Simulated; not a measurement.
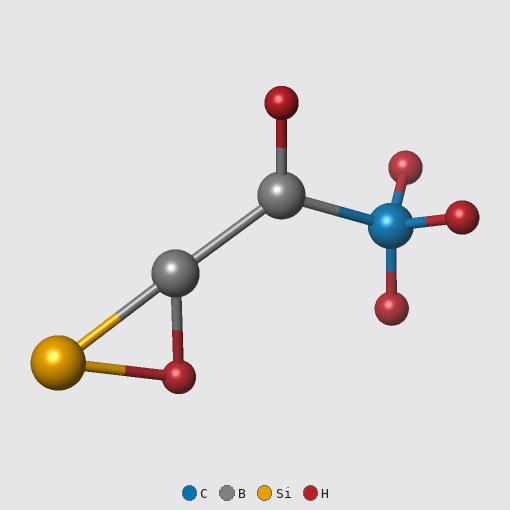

The species has charge −1 and is a spin singlet. Computed geometry: PBE0-D4/def2-TZVPD optimisation. No frequency run is at hand to confirm it as a minimum. Method: RKS PBE0-D4/def2-TZVPPD.

What is the HOMO energy (Kohn–Sham orbital)?

Answer. −0.67 eV.

Estimate the dispersion correction.

Answer. −15.7 kJ/mol.

Run time: the PBE0-D4/def2-TZVPPD run behind this (9 atoms in its input) needed 3.2 s (wall time) on 2 threads of Intel Xeon Platinum 8488C. The host was shared, and the program was a development build.
